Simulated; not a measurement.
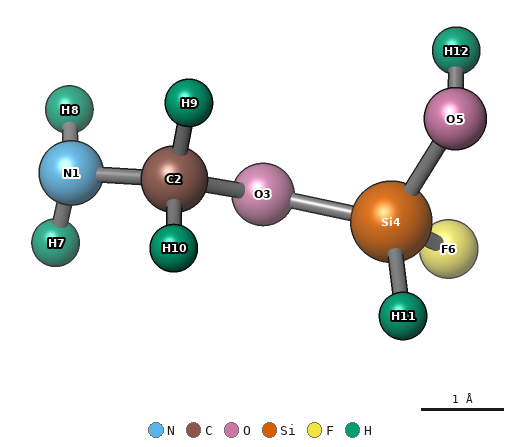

Starting structure of CH6FNO2Si. Style: ball-and-stick. Shown at a tilt.

The start comes from PBE-D4/def2-SVP.

Computed with RKS PBE0-D4/def2-TZVP.

Input file:
```yaml
crystal:
  periodic: [false, false, false]
  atoms:
    - {symbol: N, position_ang: [0.759508, -1.675368, 1.500271]}
    - {symbol: C, position_ang: [0.819972, -0.668478, 0.498772]}
    - {symbol: O, position_ang: [-0.488418, -0.196205, 0.095337]}
    - {symbol: Si, position_ang: [-0.802208, 0.816908, -1.183196]}
    - {symbol: O, position_ang: [-0.258835, 2.372314, -0.955018]}
    - {symbol: F, position_ang: [-2.428439, 0.807022, -1.298766]}
    - {symbol: H, position_ang: [0.226476, -2.487993, 1.166949]}
    - {symbol: H, position_ang: [0.280133, -1.325173, 2.338698]}
    - {symbol: H, position_ang: [1.406590, 0.195019, 0.885203]}
    - {symbol: H, position_ang: [1.350072, -1.074601, -0.392695]}
    - {symbol: H, position_ang: [-0.197402, 0.360929, -2.465031]}
    - {symbol: H, position_ang: [-0.590449, 2.820425, -0.156725]}
basis:
  gaussian: {orbitals: def2-TZVP}
hamiltonian: {xc: pbe0, dispersion: d4}
relax: {f_tol: 0.005, max_steps: 150}
```

Command:
```bash
dft run in.yaml --threads 4 --pin off --events-out ev --progress --plain --max-ram 10444MiB
```

Predict the outcome.

After 17 accepted moves (18 points after the start) the energy has fallen by 0.115 eV. Largest force component: 1.4 eV/Å at the start, 0.0032 eV/Å at the end. The line search rejected the trial step at point 5 of the run, counted from 0. The largest move after the best rigid fit is that of H10, 0.23 Å. By element the largest moves are H 0.23 Å, O 0.14 Å, F 0.12 Å, C 0.10 Å, N 0.08 Å, Si 0.06 Å. Among the contacts that change: Si4–F6 1.630 → 1.588 Å, O3–Si4 1.661 → 1.623 Å, Si4–O5 1.663 → 1.627 Å, C2–H9 1.113 → 1.093 Å. Bond angles that change, for instance: Si4–O5–H12 115.6° → 119.2°.

Final geometry:

```xyz
12

N     0.7489   -1.7083    1.4239
C     0.8018   -0.5869    0.5620
O    -0.4979   -0.1306    0.1649
Si   -0.8241    0.7843   -1.1350
O    -0.2060    2.2877   -1.0598
F    -2.4101    0.8470   -1.1925
H     0.3039   -2.4988    0.9763
H     0.2412   -1.4969    2.2729
H     1.3113    0.2341    1.0738
H     1.3794   -0.8525   -0.3299
H    -0.3034    0.1997   -2.3814
H    -0.4680    2.8658   -0.3415
```

After the run, drawn alike:

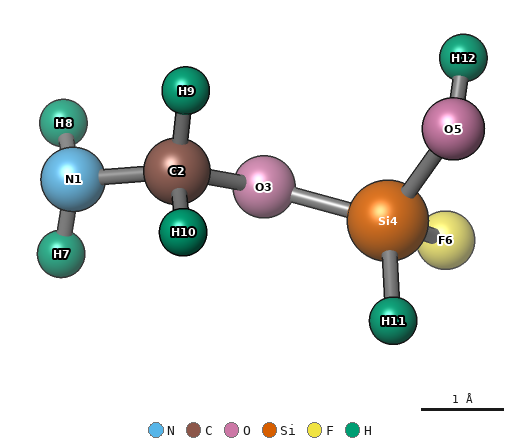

The PBE0-D4/def2-TZVP relaxation behind this (12 atoms in its input) took 87 s of wall time on 4 threads of Arm Neoverse V1. The host was shared, so the time is rough. The program was a development build.
